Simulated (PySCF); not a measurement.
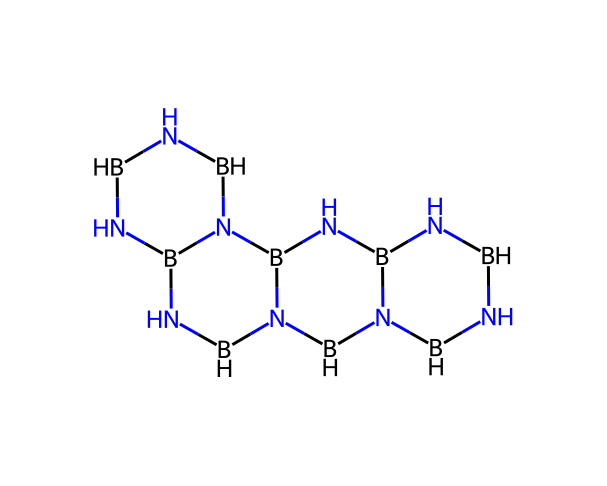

Structural formula above. Computed geometry: GFN2-xTB optimisation. No frequency run is at hand to confirm it as a minimum.

Describe the 3D structure.

Formula B₉H₁₂N₉. As SMILES it reads `B1NBN2BN3BNB4NBNBN4B3NB2N1`. Independent rings (smallest set): 4 of 6 members. Among its groups: B–H bond. The point group is Cs. All atoms lie on one plane. Coordination: 9 B trigonal planar; 9 N trigonal planar.

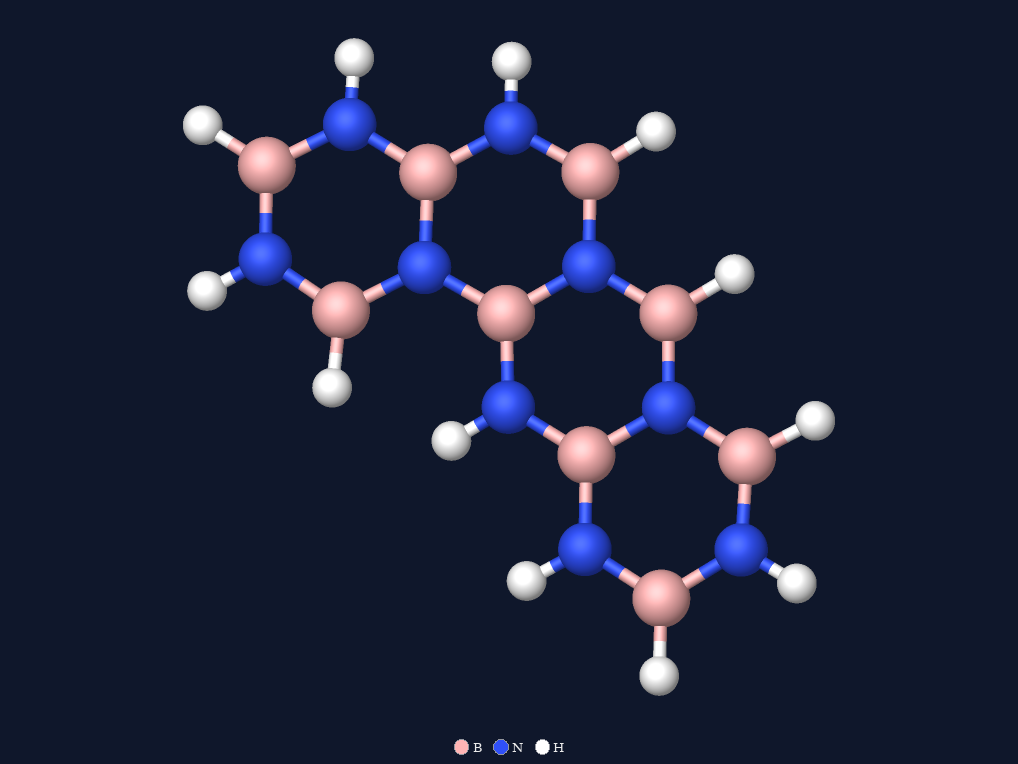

Cost: the run behind this (30 atoms in its input) needed 1.8 min on one thread of Arm Neoverse V1, with a peak memory of 0.73 GiB. The host was shared with other jobs.
